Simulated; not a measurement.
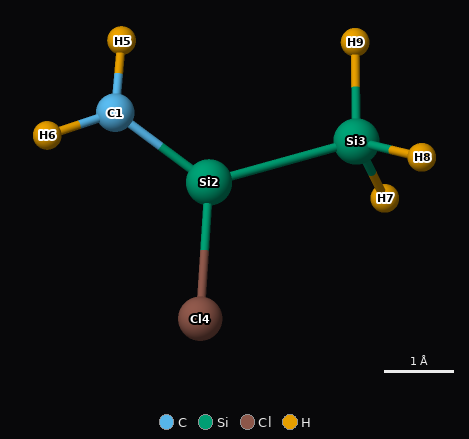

*The input geometry (ball-and-stick view, seen at a tilt; atoms are numbered from 1 in the order of the input).*

**Single-point calculation of CH5ClSi2**

System: CH5ClSi2.
Method: RPA (PBE)/def2-SVP, RKS.

The geometry was optimised with PBE0/def2-SVP.

## Input file
```yaml
crystal:
  periodic: [false, false, false]
  atoms:
    - {symbol: C, position_ang: [-0.696100, 1.377954, -0.706577]}
    - {symbol: Si, position_ang: [-0.575899, -0.172600, -0.007321]}
    - {symbol: Si, position_ang: [1.341655, -1.161449, 0.857328]}
    - {symbol: Cl, position_ang: [-2.229010, -1.400304, 0.148197]}
    - {symbol: H, position_ang: [0.193786, 2.011314, -0.776311]}
    - {symbol: H, position_ang: [-1.627213, 1.797545, -1.096844]}
    - {symbol: H, position_ang: [1.633560, -2.423312, 0.114792]}
    - {symbol: H, position_ang: [1.135713, -1.477207, 2.301857]}
    - {symbol: H, position_ang: [2.468208, -0.195242, 0.695881]}
basis:
  gaussian:
    orbitals: def2-SVP
hamiltonian:
  xc: {name: PBE}
correlation:
  method: rpa
  frozen_orbitals: {C: 1, Cl: 5, H: 0, Si: 5}
```

Run on 1 thread of AMD EPYC (Zen 5), 32 GiB of memory available, shared host.

Run as:
```bash
dft run input.yaml --threads 1 --pin off --max-ram 3480MiB --events-out events.jsonl --progress --plain --runs-dir runs
```

## Log
```
Functional definition: PBE
  name "PBE"
  parameter kappa = 0.804
  parameter beta = 0.06672455060314922
  exchange = pbe_x(kappa = kappa, mu = beta*pi^2/3)
  correlation = pbe_c(beta = beta)
899 factors; integrals over basis functions are off by at most 1.2e-3 eV
mean field evaluation 1: about -29359.6753 eV, gradient 6.4e1 eV
mean field evaluation 2: about -29359.6686 eV, gradient 6.4e1 eV
mean field evaluation 4: about -29370.3248 eV, gradient 1.6e1 eV
mean field evaluation 8: about -29371.5276 eV, gradient 4.5e-1 eV
mean field evaluation 16: about -29371.5274 eV, gradient 1.5e-4 eV
mean field evaluation 32: about -29371.2474 eV, gradient 6.0e0 eV
mean field -29371.52739672 eV, -1079.3837230932 hartree, gradient 4.1e-6 eV, S^2 0.000000; 1 other end points of the search recorded, 0 dependent functions left out
16 core orbitals not correlated: weight in the atoms' cores, before any rotation towards them, 1.000 or more for the frozen orbitals, at most 0.000 for the correlated occupied ones
reference -29326.61596935 eV, -1077.7332585792 hartree; 12, 12 occupied and 65, 65 virtual orbitals, 899 factors
Total energy: -29348.94767270 eV, -1078.5539335404 hartree
```

## Results in brief

```csv
quantity,value
outcome,converged
total energy,−1078.553934 hartree
SCF energy,−1079.383724 hartree
correlation energy,−0.820675 hartree
basis functions,93
SCF solution under orbital rotations,stable
wall time,1.5 s
peak memory,0.16 GiB
```
